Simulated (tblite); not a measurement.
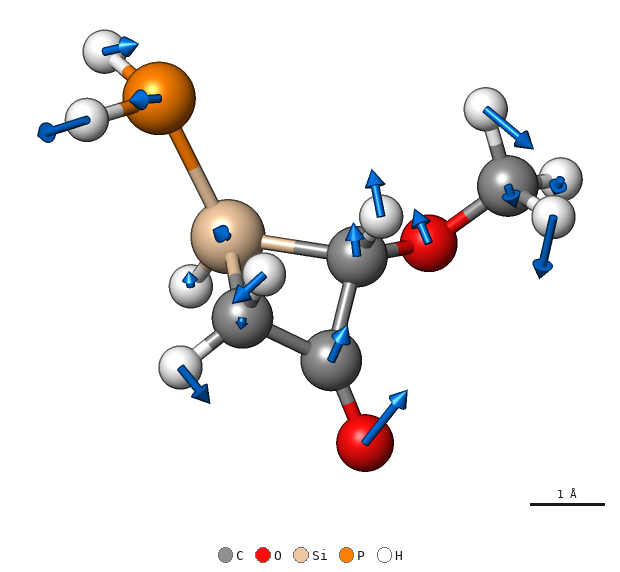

A relaxation of C4H9O2PSi. The starting structure is drawn; blue arrows show the displacements, at their true length. The two geometries are superimposed by the best rigid fit.

Style: ball-and-stick. Shown at a tilt.

All numbers below come from GFN2-xTB geometry optimisation, gas phase in tblite 0.8.0. 

> Describe the change and its energy.

The largest move after the best rigid fit is that of an H atom, 1.22 Å. By element the largest moves are H 1.22 Å, O 1.02 Å, C 0.60 Å, P 0.60 Å, Si 0.33 Å. Among the contacts that change: C–C 2.049 → 2.353 Å, C–Si 1.829 → 1.931 Å, H–P 1.467 → 1.385 Å, P–Si 2.180 → 2.237 Å. Among the angles between lasting bonds that change: Si–P–H 112.1° → 94.8°, C–C–C 86.4° → 101.7°, Si–P–H 108.4° → 94.7°. Among other motions, torsion angles change about C–O by about 55°. After 133 geometry steps the energy has fallen by 41.4 kcal/mol.

The GFN2-xTB geometry optimisation behind this (17 atoms in its input) took 1.2 s (wall time) on one thread of Arm Neoverse V1, with a peak memory of 0.18 GiB. The host was shared with other jobs, which can slow a run.
